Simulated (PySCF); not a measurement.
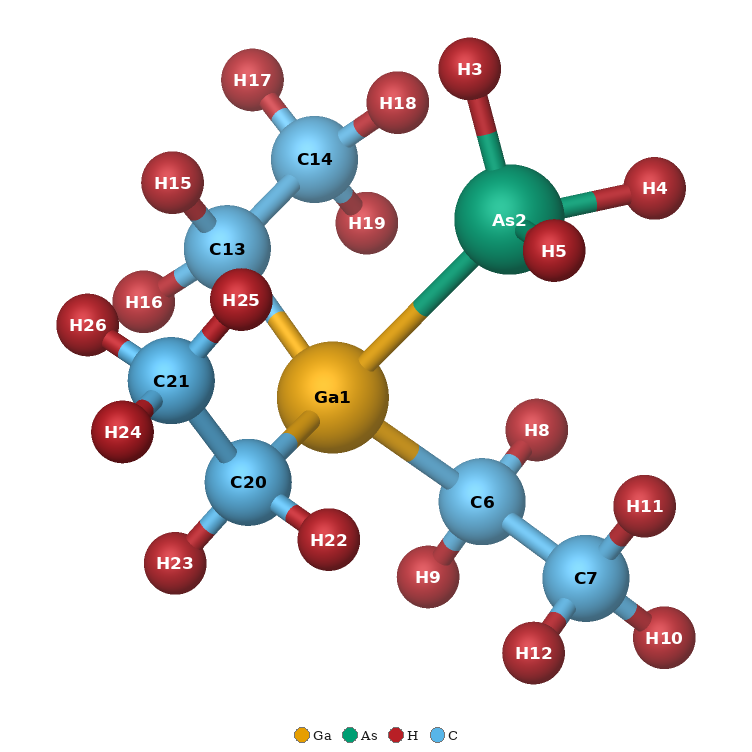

The geometry was computed by an optimisation with PBE0-D3(BJ)/def2-SVP. No frequency run is at hand to confirm it as a minimum. Properties computed with delta-SCF UKS SCAN, pcX-2 on the ionised atom (unc-x2c-TZVPall on a metal), pcseg-1 elsewhere, spin-free X2C (PySCF 2.14.0).

Give the core-electron binding energies (to vacuum) of C6 1s, C7 1s.

```csv
atom,level,binding energy (eV)
C6,1s,289.0
C7,1s,290.1
```

Time and hardware: the PySCF run behind this (26 atoms in its input) took 70 s of wall time on 2 threads of Intel Xeon Platinum 8175M, with a peak memory of 1.2 GiB. The host was shared with other jobs, which can slow a run.
